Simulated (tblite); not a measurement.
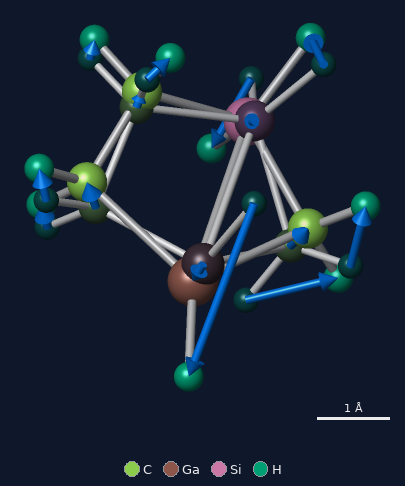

A relaxation of C₃H₉GaSi. The starting structure is drawn faded, the final one solid; blue arrows show the displacements, at their true length. The two geometries are superimposed by the best rigid fit.

Style: ball-and-stick. Shown at a tilt.

Level of theory: GFN2-xTB geometry optimisation, gas phase (tblite 0.8.0). 

Q: Which element moves most?

A: Hydrogen: up to 2.64 Å, against 0.64 Å for carbon.

Q: What did the optimiser do to the structure, and how much energy did it gain?

A: The energy falls by 192.9 kJ/mol in 116 geometry steps. The atom that moves furthest after the best rigid fit is an H atom (2.64 Å). Largest moves by element: H 2.64 Å, C 0.64 Å, Ga 0.34 Å, Si 0.25 Å. Among the contacts that change: Ga–Si 2.814 → 3.008 Å, C–Ga 1.883 → 2.054 Å, C–Ga 2.181 → 2.050 Å, C–Si 1.819 → 1.906 Å. Among the angles between lasting bonds that change: Ga–C–H 84.1° → 114.5°, Ga–C–H 86.0° → 112.3°, Ga–C–H 134.2° → 110.1°.

Time and hardware: the GFN2-xTB geometry optimisation behind this (14 atoms in its input) took 0.59 s of wall time on one thread of Arm Neoverse V2, with a peak memory of 0.18 GiB. The host was shared with other jobs, which can slow a run.
